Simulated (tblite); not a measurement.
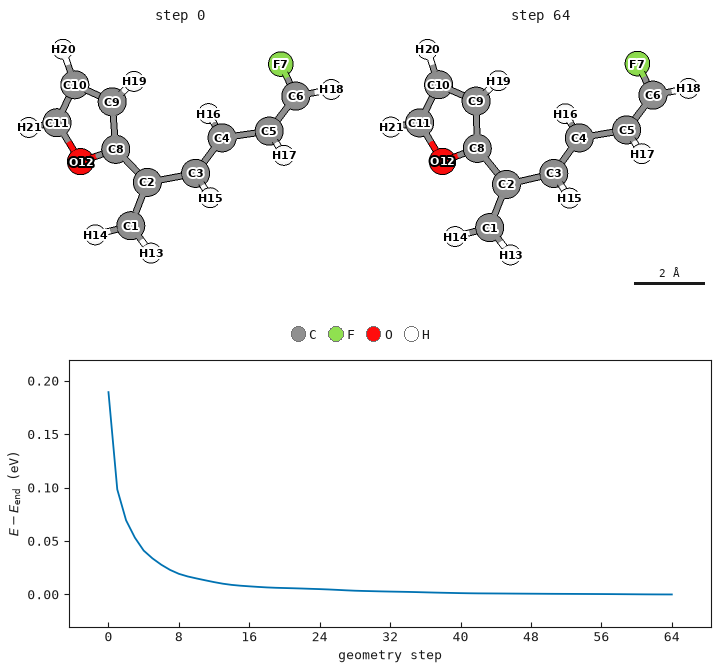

First and last geometry of a relaxation of C$_{10}$H$_{9}$FO, with the history of the run. The picture is a ball-and-stick view, seen at a tilt.

Computed with tblite 0.8.0, GFN2-xTB geometry optimisation, gas phase. 

Question: What do the curves and the structures tell?

Answer: It converged. The largest move after the best rigid fit is that of H19, 0.14 Å. By element the largest moves are H 0.14 Å, C 0.11 Å, F 0.10 Å, O 0.09 Å. Near-neighbour distances that change, for instance: C8–O12 1.396 → 1.354 Å, C2–C8 1.429 → 1.459 Å, C2–C3 1.473 → 1.453 Å, C1–H14 1.090 → 1.075 Å. Bond angles that change, for instance: C3–C2–C8 126.5° → 119.7°, C2–C8–O12 122.9° → 118.5°, C1–C2–C3 116.6° → 120.4°. After 64 geometry steps the energy has fallen by 0.189 eV.

| step | E − E(0), eV |
| --- | --- |
| 0 | 0.0000 |
| 1 | -0.0911 |
| 2 | -0.1200 |
| 3 | -0.1362 |
| 4 | -0.1483 |
| 5 | -0.1557 |
| 6 | -0.1616 |
| 7 | -0.1664 |
| 8 | -0.1701 |
| 9 | -0.1726 |
| 10 | -0.1744 |
| 13 | -0.1793 |
| 16 | -0.1818 |
| 19 | -0.1832 |
| 21 | -0.1836 |
| 24 | -0.1844 |
| 27 | -0.1856 |
| 30 | -0.1863 |
| 33 | -0.1869 |
| 36 | -0.1874 |
| 38 | -0.1878 |
| 41 | -0.1883 |
| 44 | -0.1885 |
| 47 | -0.1887 |
| 50 | -0.1888 |
| 53 | -0.1889 |
| 55 | -0.1890 |
| 58 | -0.1892 |
| 61 | -0.1893 |
| 64 | -0.1894 |

Cost: the GFN2-xTB geometry optimisation behind this (21 atoms in its input) took 0.46 s (wall time) on one thread of Arm Neoverse V2, with a peak memory of 0.18 GiB. The host was shared with other jobs, which can slow a run.
